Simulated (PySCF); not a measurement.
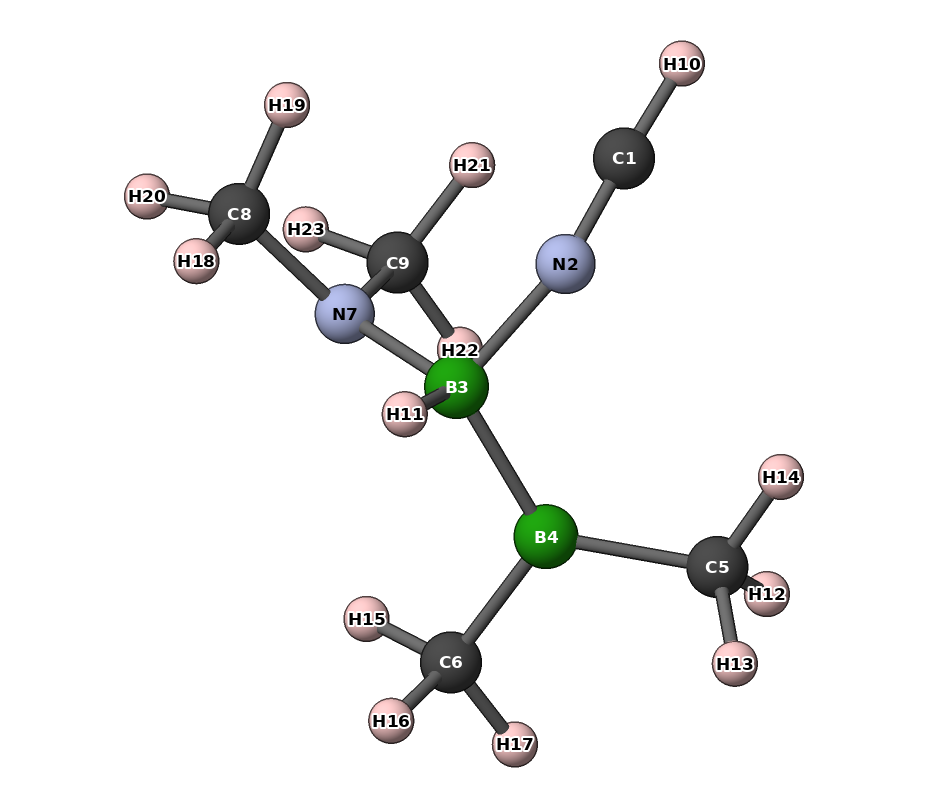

The questions are on Hirshfeld charges. The computed structure is the end point of a GFN2-xTB optimisation. No frequency run is at hand to confirm it as a minimum. Properties computed with PBE0/pcSseg-1, gas phase (PySCF 2.14.0).

**Which atom carries the highest charge (most positive or least negative)?**

B4, H10 (0.14 e).

**And the lowest?**

C5, C6 (−0.20 e).

Give the Hirshfeld charges atom by atom.

| atom | value (e) |
| --- | --- |
| C1 | 0.11 |
| N2 | 0.00 |
| B3 | −0.02 |
| B4 | 0.14 |
| C5 | −0.20 |
| C6 | −0.20 |
| N7 | −0.12 |
| C8 | −0.08 |
| C9 | −0.08 |
| H10 | 0.14 |
| H11 | −0.07 |
| H12 | 0.04 |
| H13 | 0.04 |
| H14 | 0.02 |
| H15 | 0.03 |
| H16 | 0.05 |
| H17 | 0.03 |
| H18 | 0.04 |
| H19 | 0.01 |
| H20 | 0.04 |
| H21 | 0.00 |
| H22 | 0.04 |
| H23 | 0.04 |

The geometry is semi-empirical. Around B such bond lengths and angles can be off by a tenth of an ångström or more and by several degrees, and values that hang on the shape move with them.

Cost: the PBE0/pcSseg-1 NMR shielding run behind this (23 atoms in its input) took 73 s of wall time on one thread of Arm Neoverse V1, with a peak memory of 1.1 GiB. The host was shared, so the time is rough.
